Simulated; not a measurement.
## Run report: GaH3, molecular dynamics (part 1 of 3)

The run: molecular dynamics of GaH3. Method and program: RKS PBE0/def2-TZVP.

It belongs to a series of runs on one base structure; here: dynamics from the highest image of the converged band.

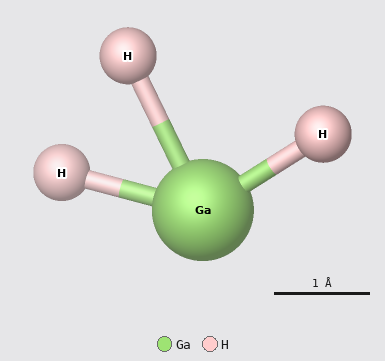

The starting structure (ball-and-stick view, seen at an oblique angle). Sticks mark near contacts. Bond lengths as drawn: Ga–H 1.55 to 1.81 Å.

### The input
```yaml
crystal:
  periodic: [false, false, false]
  atoms:
    - { symbol: Ga, position_ang: [0.37987, -0.002527, -0.521883] }
    - { symbol: H, position_ang: [0.617464, 0.003438, 1.268891] }
    - { symbol: H, position_ang: [1.704723, -0.000205, 0.300097] }
    - { symbol: H, position_ang: [-1.123457, -0.000706, -0.135606] }
basis:
  gaussian: { orbitals: def2-TZVP }
hamiltonian:
  xc: pbe0
md:
  timestep: 0.5
  n_steps: 200
  ensemble: nve
  temperature: 100.0
  initial_velocities: maxwell_boltzmann
  seed: 8678
```

Machine: 1 thread of Arm Neoverse V2, 24 GiB of memory available, shared host.

Launch command:
```bash
dft run input.yaml --threads 1 --pin off --max-ram 2048MiB --backend cpu --events-out ev --progress --plain --runs-dir out
```

### The program's output
```
Engine: dft, aarch64-unknown-linux-gnu
Functional definition: PBE0
  parameter a = 0.25
  parameter kappa = 0.804
  parameter beta = 0.06672455060314922
  exchange = (1 - a)*pbe_x(kappa = kappa, mu = beta*pi^2/3) + a*exact_x
  correlation = pbe_c(beta = beta)
545 factors; their error is unknown
mean field evaluation 1: about -52415.0858 eV, gradient 2.4e1 eV
mean field evaluation 2: about -52414.0134 eV, gradient 3.3e1 eV
mean field evaluation 4: about -52416.2627 eV, gradient 6.0e-1 eV
mean field evaluation 8: about -52416.4512 eV, gradient 6.3e-3 eV
mean field -52416.45122889 eV, -1926.2690535149 hartree, gradient 7.5e-5 eV, S^2 0.000000; 0 other end points of the search recorded, 0 dependent functions left out
the calculation of the forces begins
reference -52416.45125337 eV, -1926.2690544145 hartree; 17, 17 occupied and 49, 49 virtual orbitals, 545 factors
md step     0: t =     0.00 fs  T =   100.0 K  F+E_penalty+E_count = -52416.45122889 eV  E_kin = 0.025852 eV  conserved = -52416.42537689 eV  (25 SCF iters)
these checks for a lower state are left out or cut short: starts, cluster_reference, orbital_swaps, neighbouring_geometries, increment
545 factors; their error is unknown
mean field evaluation 16: about -52416.2632 eV, gradient 2.9e-4 eV
mean field -52416.45062519 eV, -1926.2690313293 hartree, gradient 4.5e-6 eV, S^2 0.000000; 0 other end points of the search recorded, 0 dependent functions left out
the calculation of the forces begins
reference -52416.45064968 eV, -1926.2690322295 hartree; 17, 17 occupied and 49, 49 virtual orbitals, 545 factors
md step     1: t =     0.50 fs  T =    97.7 K  F+E_penalty+E_count = -52416.45062519 eV  E_kin = 0.025253 eV  conserved = -52416.42537207 eV  (30 SCF iters)
[... from here on the SCF iterations and repeated set-up lines of each step are left out, up to the last step ...]
md step     2: t =     1.00 fs  T =    91.8 K  F+E_penalty+E_count = -52416.44910177 eV  E_kin = 0.023744 eV  conserved = -52416.42535794 eV  (30 SCF iters)
md step     3: t =     1.50 fs  T =    83.4 K  F+E_penalty+E_count = -52416.44688648 eV  E_kin = 0.021550 eV  conserved = -52416.42533614 eV  (30 SCF iters)
md step     4: t =     2.00 fs  T =    73.6 K  F+E_penalty+E_count = -52416.44432751 eV  E_kin = 0.019018 eV  conserved = -52416.42530958 eV  (30 SCF iters)
md step     5: t =     2.50 fs  T =    64.1 K  F+E_penalty+E_count = -52416.44184747 eV  E_kin = 0.016565 eV  conserved = -52416.42528197 eV  (30 SCF iters)
md step     6: t =     3.00 fs  T =    56.6 K  F+E_penalty+E_count = -52416.43988418 eV  E_kin = 0.014627 eV  conserved = -52416.42525733 eV  (30 SCF iters)
md step     7: t =     3.50 fs  T =    52.6 K  F+E_penalty+E_count = -52416.43882776 eV  E_kin = 0.013589 eV  conserved = -52416.42523920 eV  (29 SCF iters)
md step     8: t =     4.00 fs  T =    53.1 K  F+E_penalty+E_count = -52416.43896517 eV  E_kin = 0.013735 eV  conserved = -52416.42522995 eV  (29 SCF iters)
md step     9: t =     4.50 fs  T =    58.8 K  F+E_penalty+E_count = -52416.44044336 eV  E_kin = 0.015213 eV  conserved = -52416.42523026 eV  (28 SCF iters)
md step    10: t =     5.00 fs  T =    69.7 K  F+E_penalty+E_count = -52416.44325855 eV  E_kin = 0.018020 eV  conserved = -52416.42523897 eV  (29 SCF iters)
md step    11: t =     5.50 fs  T =    85.2 K  F+E_penalty+E_count = -52416.44727468 eV  E_kin = 0.022021 eV  conserved = -52416.42525326 eV  (29 SCF iters)
md step    12: t =     6.00 fs  T =   104.4 K  F+E_penalty+E_count = -52416.45226757 eV  E_kin = 0.026998 eV  conserved = -52416.42526921 eV  (28 SCF iters)
md step    13: t =     6.50 fs  T =   126.5 K  F+E_penalty+E_count = -52416.45798682 eV  E_kin = 0.032704 eV  conserved = -52416.42528247 eV  (29 SCF iters)
md step    14: t =     7.00 fs  T =   150.6 K  F+E_penalty+E_count = -52416.46422463 eV  E_kin = 0.038936 eV  conserved = -52416.42528897 eV  (28 SCF iters)
md step    15: t =     7.50 fs  T =   176.4 K  F+E_penalty+E_count = -52416.47088033 eV  E_kin = 0.045595 eV  conserved = -52416.42528548 eV  (29 SCF iters)
md step    16: t =     8.00 fs  T =   204.0 K  F+E_penalty+E_count = -52416.47801209 eV  E_kin = 0.052742 eV  conserved = -52416.42527000 eV  (28 SCF iters)
md step    17: t =     8.50 fs  T =   234.5 K  F+E_penalty+E_count = -52416.48586949 eV  E_kin = 0.060628 eV  conserved = -52416.42524188 eV  (23 SCF iters)
md step    18: t =     9.00 fs  T =   269.6 K  F+E_penalty+E_count = -52416.49490499 eV  E_kin = 0.069703 eV  conserved = -52416.42520182 eV  (29 SCF iters)
md step    19: t =     9.50 fs  T =   311.8 K  F+E_penalty+E_count = -52416.50576424 eV  E_kin = 0.080613 eV  conserved = -52416.42515168 eV  (29 SCF iters)
md step    20: t =    10.00 fs  T =   364.2 K  F+E_penalty+E_count = -52416.51925770 eV  E_kin = 0.094163 eV  conserved = -52416.42509435 eV  (29 SCF iters)
md step    21: t =    10.50 fs  T =   430.5 K  F+E_penalty+E_count = -52416.53631714 eV  E_kin = 0.111284 eV  conserved = -52416.42503337 eV  (26 SCF iters)
md step    22: t =    11.00 fs  T =   514.3 K  F+E_penalty+E_count = -52416.55794145 eV  E_kin = 0.132969 eV  conserved = -52416.42497276 eV  (25 SCF iters)
md step    23: t =    11.50 fs  T =   619.8 K  F+E_penalty+E_count = -52416.58513696 eV  E_kin = 0.160220 eV  conserved = -52416.42491665 eV  (25 SCF iters)
md step    24: t =    12.00 fs  T =   750.4 K  F+E_penalty+E_count = -52416.61885746 eV  E_kin = 0.193989 eV  conserved = -52416.42486891 eV  (24 SCF iters)
md step    25: t =    12.50 fs  T =   909.5 K  F+E_penalty+E_count = -52416.65994932 eV  E_kin = 0.235116 eV  conserved = -52416.42483288 eV  (24 SCF iters)
md step    26: t =    13.00 fs  T =  1099.7 K  F+E_penalty+E_count = -52416.70910619 eV  E_kin = 0.284295 eV  conserved = -52416.42481115 eV  (25 SCF iters)
md step    27: t =    13.50 fs  T =  1323.0 K  F+E_penalty+E_count = -52416.76683651 eV  E_kin = 0.342031 eV  conserved = -52416.42480543 eV  (24 SCF iters)
md step    28: t =    14.00 fs  T =  1580.6 K  F+E_penalty+E_count = -52416.83344501 eV  E_kin = 0.408628 eV  conserved = -52416.42481674 eV  (25 SCF iters)
md step    29: t =    14.50 fs  T =  1872.9 K  F+E_penalty+E_count = -52416.90902628 eV  E_kin = 0.484181 eV  conserved = -52416.42484503 eV  (24 SCF iters)
md step    30: t =    15.00 fs  T =  2199.4 K  F+E_penalty+E_count = -52416.99346920 eV  E_kin = 0.568579 eV  conserved = -52416.42489054 eV  (25 SCF iters)
md step    31: t =    15.50 fs  T =  2558.8 K  F+E_penalty+E_count = -52417.08646364 eV  E_kin = 0.661511 eV  conserved = -52416.42495294 eV  (24 SCF iters)
md step    32: t =    16.00 fs  T =  2949.4 K  F+E_penalty+E_count = -52417.18750676 eV  E_kin = 0.762474 eV  conserved = -52416.42503253 eV  (24 SCF iters)
md step    33: t =    16.50 fs  T =  3368.3 K  F+E_penalty+E_count = -52417.29589810 eV  E_kin = 0.870768 eV  conserved = -52416.42513016 eV  (23 SCF iters)
md step    34: t =    17.00 fs  T =  3812.0 K  F+E_penalty+E_count = -52417.41072149 eV  E_kin = 0.985474 eV  conserved = -52416.42524719 eV  (23 SCF iters)
md step    35: t =    17.50 fs  T =  4276.0 K  F+E_penalty+E_count = -52417.53081309 eV  E_kin = 1.105427 eV  conserved = -52416.42538569 eV  (23 SCF iters)
md step    36: t =    18.00 fs  T =  4754.6 K  F+E_penalty+E_count = -52417.65471649 eV  E_kin = 1.229169 eV  conserved = -52416.42554733 eV  (22 SCF iters)
md step    37: t =    18.50 fs  T =  5241.0 K  F+E_penalty+E_count = -52417.78063992 eV  E_kin = 1.354907 eV  conserved = -52416.42573256 eV  (23 SCF iters)
md step    38: t =    19.00 fs  T =  5726.8 K  F+E_penalty+E_count = -52417.90642925 eV  E_kin = 1.480488 eV  conserved = -52416.42594145 eV  (23 SCF iters)
md step    39: t =    19.50 fs  T =  6202.2 K  F+E_penalty+E_count = -52418.02956032 eV  E_kin = 1.603388 eV  conserved = -52416.42617184 eV  (23 SCF iters)
md step    40: t =    20.00 fs  T =  6656.2 K  F+E_penalty+E_count = -52418.14717561 eV  E_kin = 1.720759 eV  conserved = -52416.42641691 eV  (22 SCF iters)
md step    41: t =    20.50 fs  T =  7076.9 K  F+E_penalty+E_count = -52418.25619399 eV  E_kin = 1.829530 eV  conserved = -52416.42666430 eV  (22 SCF iters)
md step    42: t =    21.00 fs  T =  7452.5 K  F+E_penalty+E_count = -52418.35350426 eV  E_kin = 1.926608 eV  conserved = -52416.42689618 eV  (21 SCF iters)
md step    43: t =    21.50 fs  T =  7771.7 K  F+E_penalty+E_count = -52418.43623115 eV  E_kin = 2.009138 eV  conserved = -52416.42709323 eV  (21 SCF iters)
md step    44: t =    22.00 fs  T =  8025.6 K  F+E_penalty+E_count = -52418.50202349 eV  E_kin = 2.074786 eV  conserved = -52416.42723740 eV  (21 SCF iters)
md step    45: t =    22.50 fs  T =  8208.3 K  F+E_penalty+E_count = -52418.54931554 eV  E_kin = 2.121999 eV  conserved = -52416.42731605 eV  (21 SCF iters)
md step    46: t =    23.00 fs  T =  8317.3 K  F+E_penalty+E_count = -52418.57750572 eV  E_kin = 2.150181 eV  conserved = -52416.42732495 eV  (21 SCF iters)
md step    47: t =    23.50 fs  T =  8354.2 K  F+E_penalty+E_count = -52418.58700778 eV  E_kin = 2.159739 eV  conserved = -52416.42726916 eV  (21 SCF iters)
md step    48: t =    24.00 fs  T =  8324.3 K  F+E_penalty+E_count = -52418.57915961 eV  E_kin = 2.151996 eV  conserved = -52416.42716336 eV  (21 SCF iters)
md step    49: t =    24.50 fs  T =  8235.2 K  F+E_penalty+E_count = -52418.55599258 eV  E_kin = 2.128963 eV  conserved = -52416.42702920 eV  (21 SCF iters)
md step    50: t =    25.00 fs  T =  8096.1 K  F+E_penalty+E_count = -52418.51989648 eV  E_kin = 2.093004 eV  conserved = -52416.42689217 eV  (21 SCF iters)
md step    51: t =    25.50 fs  T =  7916.1 K  F+E_penalty+E_count = -52418.47323867 eV  E_kin = 2.046464 eV  conserved = -52416.42677465 eV  (21 SCF iters)
md step    52: t =    26.00 fs  T =  7702.8 K  F+E_penalty+E_count = -52418.41802495 eV  E_kin = 1.991332 eV  conserved = -52416.42669288 eV  (21 SCF iters)
md step    53: t =    26.50 fs  T =  7461.8 K  F+E_penalty+E_count = -52418.35566435 eV  E_kin = 1.929012 eV  conserved = -52416.42665271 eV  (22 SCF iters)
md step    54: t =    27.00 fs  T =  7195.7 K  F+E_penalty+E_count = -52418.28688667 eV  E_kin = 1.860236 eV  conserved = -52416.42665030 eV  (22 SCF iters)
md step    55: t =    27.50 fs  T =  6905.2 K  F+E_penalty+E_count = -52418.21181059 eV  E_kin = 1.785136 eV  conserved = -52416.42667420 eV  (22 SCF iters)
md step    56: t =    28.00 fs  T =  6589.1 K  F+E_penalty+E_count = -52418.13012617 eV  E_kin = 1.703416 eV  conserved = -52416.42670985 eV  (23 SCF iters)
md step    57: t =    28.50 fs  T =  6245.5 K  F+E_penalty+E_count = -52418.04133210 eV  E_kin = 1.614590 eV  conserved = -52416.42674207 eV  (22 SCF iters)
md step    58: t =    29.00 fs  T =  5872.7 K  F+E_penalty+E_count = -52417.94497832 eV  E_kin = 1.518221 eV  conserved = -52416.42675778 eV  (23 SCF iters)
md step    59: t =    29.50 fs  T =  5470.1 K  F+E_penalty+E_count = -52417.84087705 eV  E_kin = 1.414131 eV  conserved = -52416.42674607 eV  (24 SCF iters)
md step    60: t =    30.00 fs  T =  5038.6 K  F+E_penalty+E_count = -52417.72927458 eV  E_kin = 1.302577 eV  conserved = -52416.42669785 eV  (24 SCF iters)
md step    61: t =    30.50 fs  T =  4581.4 K  F+E_penalty+E_count = -52417.61098337 eV  E_kin = 1.184377 eV  conserved = -52416.42660625 eV  (24 SCF iters)
md step    62: t =    31.00 fs  T =  4104.1 K  F+E_penalty+E_count = -52417.48747055 eV  E_kin = 1.061002 eV  conserved = -52416.42646821 eV  (23 SCF iters)
md step    63: t =    31.50 fs  T =  3615.2 K  F+E_penalty+E_count = -52417.36088205 eV  E_kin = 0.934595 eV  conserved = -52416.42628725 eV  (23 SCF iters)
md step    64: t =    32.00 fs  T =  3125.1 K  F+E_penalty+E_count = -52417.23397099 eV  E_kin = 0.807895 eV  conserved = -52416.42607594 eV  (23 SCF iters)
md step    65: t =    32.50 fs  T =  2646.0 K  F+E_penalty+E_count = -52417.10990596 eV  E_kin = 0.684050 eV  conserved = -52416.42585593 eV  (23 SCF iters)
md step    66: t =    33.00 fs  T =  2190.6 K  F+E_penalty+E_count = -52416.99197570 eV  E_kin = 0.566326 eV  conserved = -52416.42564989 eV  (26 SCF iters)
md step    67: t =    33.50 fs  T =  1770.9 K  F+E_penalty+E_count = -52416.88329142 eV  E_kin = 0.457818 eV  conserved = -52416.42547305 eV  (27 SCF iters)
md step    68: t =    34.00 fs  T =  1397.5 K  F+E_penalty+E_count = -52416.78660858 eV  E_kin = 0.361284 eV  conserved = -52416.42532503 eV  (27 SCF iters)
md step    69: t =    34.50 fs  T =  1079.9 K  F+E_penalty+E_count = -52416.70437101 eV  E_kin = 0.279184 eV  conserved = -52416.42518717 eV  (28 SCF iters)
md step    70: t =    35.00 fs  T =   827.7 K  F+E_penalty+E_count = -52416.63899698 eV  E_kin = 0.213967 eV  conserved = -52416.42502963 eV  (27 SCF iters)
md step    71: t =    35.50 fs  T =   651.7 K  F+E_penalty+E_count = -52416.59329684 eV  E_kin = 0.168470 eV  conserved = -52416.42482656 eV  (27 SCF iters)
md step    72: t =    36.00 fs  T =   565.7 K  F+E_penalty+E_count = -52416.57080552 eV  E_kin = 0.146232 eV  conserved = -52416.42457358 eV  (28 SCF iters)
md step    73: t =    36.50 fs  T =   586.0 K  F+E_penalty+E_count = -52416.57578776 eV  E_kin = 0.151488 eV  conserved = -52416.42429967 eV  (29 SCF iters)
md step    74: t =    37.00 fs  T =   729.9 K  F+E_penalty+E_count = -52416.61275273 eV  E_kin = 0.188685 eV  conserved = -52416.42406776 eV  (27 SCF iters)
md step    75: t =    37.50 fs  T =  1011.6 K  F+E_penalty+E_count = -52416.68547570 eV  E_kin = 0.261513 eV  conserved = -52416.42396316 eV  (23 SCF iters)
md step    76: t =    38.00 fs  T =  1437.6 K  F+E_penalty+E_count = -52416.79572021 eV  E_kin = 0.371652 eV  conserved = -52416.42406796 eV  (24 SCF iters)
md step    77: t =    38.50 fs  T =  2002.2 K  F+E_penalty+E_count = -52416.94204065 eV  E_kin = 0.517612 eV  conserved = -52416.42442906 eV  (23 SCF iters)
md step    78: t =    39.00 fs  T =  2684.9 K  F+E_penalty+E_count = -52417.11912575 eV  E_kin = 0.694094 eV  conserved = -52416.42503205 eV  (23 SCF iters)
md step    79: t =    39.50 fs  T =  3451.4 K  F+E_penalty+E_count = -52417.31803952 eV  E_kin = 0.892244 eV  conserved = -52416.42579576 eV  (23 SCF iters)
md step    80: t =    40.00 fs  T =  4258.1 K  F+E_penalty+E_count = -52417.52740233 eV  E_kin = 1.100798 eV  conserved = -52416.42660424 eV  (23 SCF iters)
md step    81: t =    40.50 fs  T =  5058.5 K  F+E_penalty+E_count = -52417.73506659 eV  E_kin = 1.307715 eV  conserved = -52416.42735121 eV  (23 SCF iters)
md step    82: t =    41.00 fs  T =  5809.0 K  F+E_penalty+E_count = -52417.92969747 eV  E_kin = 1.501739 eV  conserved = -52416.42795824 eV  (22 SCF iters)
md step    83: t =    41.50 fs  T =  6473.6 K  F+E_penalty+E_count = -52418.10194212 eV  E_kin = 1.673560 eV  conserved = -52416.42838236 eV  (22 SCF iters)
md step    84: t =    42.00 fs  T =  7026.3 K  F+E_penalty+E_count = -52418.24504962 eV  E_kin = 1.816428 eV  conserved = -52416.42862122 eV  (21 SCF iters)
md step    85: t =    42.50 fs  T =  7451.1 K  F+E_penalty+E_count = -52418.35496382 eV  E_kin = 1.926268 eV  conserved = -52416.42869580 eV  (21 SCF iters)
md step    86: t =    43.00 fs  T =  7742.0 K  F+E_penalty+E_count = -52418.43008423 eV  E_kin = 2.001451 eV  conserved = -52416.42863337 eV  (21 SCF iters)
md step    87: t =    43.50 fs  T =  7900.6 K  F+E_penalty+E_count = -52418.47092196 eV  E_kin = 2.042465 eV  conserved = -52416.42845656 eV  (21 SCF iters)
md step    88: t =    44.00 fs  T =  7935.9 K  F+E_penalty+E_count = -52418.47978455 eV  E_kin = 2.051598 eV  conserved = -52416.42818684 eV  (21 SCF iters)
md step    89: t =    44.50 fs  T =  7862.5 K  F+E_penalty+E_count = -52418.46045451 eV  E_kin = 2.032605 eV  conserved = -52416.42784960 eV  (21 SCF iters)
md step    90: t =    45.00 fs  T =  7698.9 K  F+E_penalty+E_count = -52418.41780523 eV  E_kin = 1.990331 eV  conserved = -52416.42747409 eV  (22 SCF iters)
md step    91: t =    45.50 fs  T =  7466.6 K  F+E_penalty+E_count = -52418.35736166 eV  E_kin = 1.930273 eV  conserved = -52416.42708897 eV  (22 SCF iters)
```

Run time: the PBE0/def2-TZVP dynamics run behind this (4 atoms in its input) took 2.5 min (wall time) on one thread of Arm Neoverse V2. The machine was shared with other jobs. The program was a development build.
